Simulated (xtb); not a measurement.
## SiF5 (charge −1): energy and gradient calculation

SiF5, charge −1, SMILES F[Si-](F)(F)(F)F, computed with GFN2-xTB (xtb 6.7.1).

The geometry comes from this level: PBE0-D4/def2-TZVPD.

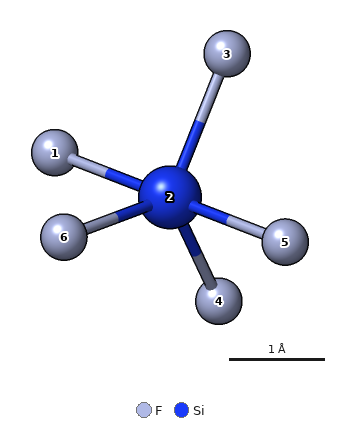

The input geometry (ball-and-stick view, seen at a tilt; atoms are numbered from 1 in the order of the input).

### Input (geom.xyz)
```
6
F5Si
F     -0.71690    -1.10600     1.02350
Si     0.00000     0.00000     0.00000
F     -1.46670     0.58350    -0.39640
F      0.65150    -1.21840    -0.86020
F      0.71650     1.10580    -1.02400
F      0.81550     0.63510     1.25700
```

### File xcontrol
```
$chrg -1
$spin 0
$end
```

Run as:
```bash
xtb geom.xyz --json --grad -I xcontrol --parallel 1 > out.txt
```

### Output
```
* xtb version 6.7.1
   ID    Z sym.   atoms
    1    9 F      1, 3-6
    2   14 Si     2

           -------------------------------------------------
          |                Calculation Setup                |
           -------------------------------------------------

          program call               : xtb geom.xyz --json --grad -I xcontrol --parallel 1
          coordinate file            : geom.xyz
          omp threads                :                     1

           -------------------------------------------------
          |                 G F N 2 - x T B                 |
           -------------------------------------------------

      * Hamiltonian:
        H0-scaling (s, p, d)           1.850000    2.230000    2.230000
        zeta-weighting                 0.500000
      * Dispersion:
        s8                             2.700000
        a1                             0.520000
        a2                             5.000000
        s9                             5.000000
      * Repulsion:
        kExp                           1.500000    1.000000
        rExp                           1.000000
      * Coulomb:
        alpha                          2.000000
        third order                    shell-resolved
        anisotropic                    true
        a3                             3.000000
        a5                             4.000000
        cn-shift                       1.200000
        cn-exp                         4.000000
        max-rad                        5.000000

          ...................................................
          :                      SETUP                      :
          :.................................................:
          :  # basis functions                  30          :
          :  # atomic orbitals                  29          :
          :  # shells                           13          :
          :  # electrons                        40          :
          :  max. iterations                   250          :
          :  Hamiltonian                  GFN2-xTB          :
          :  restarted?                      false          :
          :  GBSA solvation                  false          :
          :  PC potential                    false          :
          :  electronic temp.          300.0000000     K    :
          :  accuracy                    1.0000000          :
          :  -> integral cutoff          0.2500000E+02      :
          :  -> integral neglect         0.1000000E-07      :
          :  -> SCF convergence          0.1000000E-05 Eh   :
          :  -> wf. convergence          0.1000000E-03 e    :
          :  Broyden damping             0.4000000          :
          :  net charge                         -1          :
          :  unpaired electrons                  0          :
          ...................................................

 iter      E             dE          RMSdq      gap      omega  full diag
   1    -25.8832684 -0.258833E+02  0.800E+00   12.64       0.0  T
   2    -25.9687640 -0.854956E-01  0.466E+00   10.81       1.0  T
   3    -25.9725280 -0.376405E-02  0.207E+00   11.16       1.0  T
   4    -25.9752725 -0.274444E-02  0.977E-01   10.62       1.0  T
   5    -25.9742951  0.977306E-03  0.648E-01   11.19       1.0  T
   6    -25.9766085 -0.231333E-02  0.224E-01   11.01       1.0  T
   7    -25.9768926 -0.284139E-03  0.343E-02   10.93       1.2  T
   8    -25.9768979 -0.527847E-05  0.142E-02   10.91       2.9  T
   9    -25.9768990 -0.111125E-05  0.272E-03   10.91      15.0  T
  10    -25.9768990 -0.162876E-07  0.195E-03   10.91      20.9  T
  11    -25.9768990 -0.210936E-07  0.117E-05   10.91    3503.4  T
  12    -25.9768990  0.132516E-11  0.172E-05   10.91    2372.2  T

   *** convergence criteria satisfied after 12 iterations ***

         #    Occupation            Energy/Eh            Energy/eV
      -------------------------------------------------------------
         1        2.0000           -0.7244939             -19.7145
       ...           ...                  ...                  ...
        14        2.0000           -0.3127045              -8.5091
        15        2.0000           -0.2959963              -8.0545
        16        2.0000           -0.2903040              -7.8996
        17        2.0000           -0.2902900              -7.8992
        18        2.0000           -0.2895683              -7.8796
        19        2.0000           -0.2895607              -7.8793
        20        2.0000           -0.2889426              -7.8625 (HOMO)
        21                          0.1120952               3.0503 (LUMO)
        22                          0.1122160               3.0536
        23                          0.3064253               8.3383
        24                          0.3064475               8.3389
        25                          0.4306507              11.7186
       ...                                ...                  ...
        29                          1.5732635              42.8107
      -------------------------------------------------------------
                  HL-Gap            0.4010378 Eh           10.9128 eV
             Fermi-level           -0.0884237 Eh           -2.4061 eV

 SCC (total)                   0 d,  0 h,  0 min,  0.004 sec
 SCC setup                      ...        0 min,  0.000 sec (  1.269%)
 Dispersion                     ...        0 min,  0.000 sec (  0.435%)
 classical contributions        ...        0 min,  0.000 sec (  0.209%)
 integral evaluation            ...        0 min,  0.001 sec ( 16.567%)
 iterations                     ...        0 min,  0.002 sec ( 50.308%)
 molecular gradient             ...        0 min,  0.001 sec ( 28.790%)
 printout                       ...        0 min,  0.000 sec (  2.255%)

         :::::::::::::::::::::::::::::::::::::::::::::::::::::
         ::                     SUMMARY                     ::
         :::::::::::::::::::::::::::::::::::::::::::::::::::::
         :: total energy             -25.934258990053 Eh    ::
         :: gradient norm              0.008492788457 Eh/a0 ::
         :: HOMO-LUMO gap             10.912793566761 eV    ::
         ::.................................................::
         :: SCC energy               -25.976898647368 Eh    ::
         :: -> isotropic ES            0.213698101208 Eh    ::
         :: -> anisotropic ES         -0.011856862126 Eh    ::
         :: -> anisotropic XC         -0.010769507041 Eh    ::
         :: -> dispersion             -0.003054185854 Eh    ::
         :: repulsion energy           0.042639657316 Eh    ::
         :: add. restraining           0.000000000000 Eh    ::
         :: total charge              -1.000000000000 e     ::
         :::::::::::::::::::::::::::::::::::::::::::::::::::::

           -------------------------------------------------
          |                Property Printout                |
           -------------------------------------------------

    * Orbital Energies and Occupations

         #    Occupation            Energy/Eh            Energy/eV
      -------------------------------------------------------------
         1        2.0000           -0.7244939             -19.7145
       ...           ...                  ...                  ...
         8        2.0000           -0.3438236              -9.3559
         9        2.0000           -0.3364255              -9.1546
        10        2.0000           -0.3187314              -8.6731
        11        2.0000           -0.3187178              -8.6728
        12        2.0000           -0.3155844              -8.5875
        13        2.0000           -0.3155661              -8.5870
        14        2.0000           -0.3127045              -8.5091
        15        2.0000           -0.2959963              -8.0545
        16        2.0000           -0.2903040              -7.8996
        17        2.0000           -0.2902900              -7.8992
        18        2.0000           -0.2895683              -7.8796
        19        2.0000           -0.2895607              -7.8793
        20        2.0000           -0.2889426              -7.8625 (HOMO)
        21                          0.1120952               3.0503 (LUMO)
        22                          0.1122160               3.0536
        23                          0.3064253               8.3383
        24                          0.3064475               8.3389
        25                          0.4306507              11.7186
        26                          0.5293734              14.4050
        27                          1.0513659              28.6091
        28                          1.0520414              28.6275
        29                          1.5732635              42.8107
      -------------------------------------------------------------
                  HL-Gap            0.4010378 Eh           10.9128 eV
             Fermi-level           -0.0884237 Eh           -2.4061 eV

     #   Z          covCN         q      C6AA      α(0)
     1   9 F        0.704    -0.386    13.355     4.315
     2  14 Si       3.521     0.803    92.620    18.583
     3   9 F        0.705    -0.344    12.844     4.232
     4   9 F        0.705    -0.344    12.844     4.232
     5   9 F        0.704    -0.386    13.355     4.315
     6   9 F        0.705    -0.344    12.844     4.232

 Mol. C6AA /au·bohr⁶  :        727.313415
 Mol. C8AA /au·bohr⁸  :      22999.345252
 Mol. α(0) /au        :         39.908192

Wiberg/Mayer (AO) data.
largest (>0.10) Wiberg bond orders for each atom

 ---------------------------------------------------------------------------
     #   Z sym  total        # sym  WBO       # sym  WBO       # sym  WBO
 ---------------------------------------------------------------------------
     1   9 F    0.996 --     2 Si   0.867
     2  14 Si   4.506 --     6 F    0.924     3 F    0.924     4 F    0.924
                             1 F    0.867     5 F    0.867
     3   9 F    1.054 --     2 Si   0.924
     4   9 F    1.054 --     2 Si   0.924
     5   9 F    0.996 --     2 Si   0.867
     6   9 F    1.054 --     2 Si   0.924
 ---------------------------------------------------------------------------

Topologies differ in total number of bonds
Writing topology from bond orders to xtbtopo.mol

molecular dipole:
                 x           y           z       tot (Debye)
 q only:        0.000       0.000       0.000
   full:        0.000       0.000       0.000       0.001
molecular quadrupole (traceless):
                xx          xy          yy          xz          yz          zz
 q only:        0.623      -1.191      -0.444       1.106       1.704      -0.179
  q+dip:        0.755      -1.444      -0.538       1.341       2.066      -0.217
   full:        0.920      -1.760      -0.656       1.634       2.518      -0.264

           -------------------------------------------------
          | TOTAL ENERGY              -25.934258990053 Eh   |
          | GRADIENT NORM               0.008492788457 Eh/α |
          | HOMO-LUMO GAP              10.912793566761 eV   |
           -------------------------------------------------

------------------------------------------------------------------------
------------------------------------------------------------------------
 total:
 *  cpu-time:     0 d,  0 h,  0 min,  0.012 sec
 * ratio c/w:     1.000 speedup
 SCF:
 *  cpu-time:     0 d,  0 h,  0 min,  0.004 sec
 * ratio c/w:     1.000 speedup
```

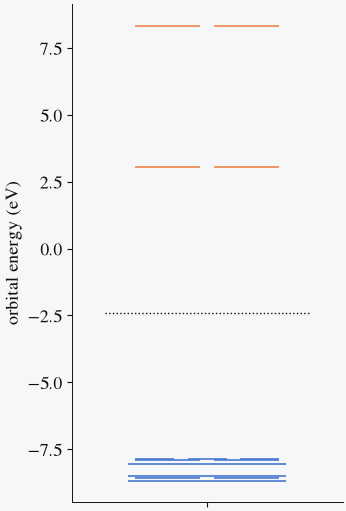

Orbital energies near the frontier; the dotted line parts filled from empty levels, and levels within 0.02 eV of each other stand side by side. Highest filled −7.86 eV, lowest empty 3.05 eV, 10.91 eV apart.

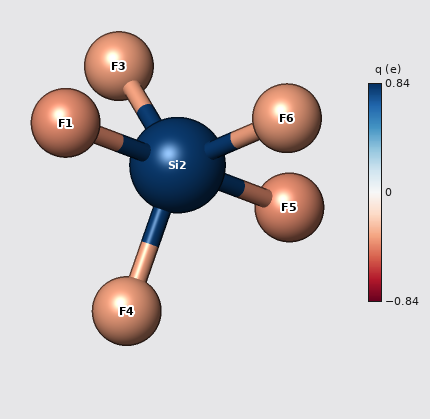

Mulliken charges, as the colour of each atom (ball-and-stick view, seen at a tilt; atoms are numbered from 1 in the order of the input). By element: F −0.39 to −0.34 and Si +0.80 e.

### Results in brief

- outcome: converged
- electrons treated: 40
- total energy: −25.934259 hartree
- dispersion energy: −0.003054 hartree
- basis functions: 30
- largest force: 0.300 eV/Å
- HOMO: −7.86 eV
- LUMO: 3.05 eV
- hardware: 1 thread of Intel Xeon @ 2.90GHz (Ice Lake), 64 GiB of memory available, shared host
- peak memory: 0.069 GiB
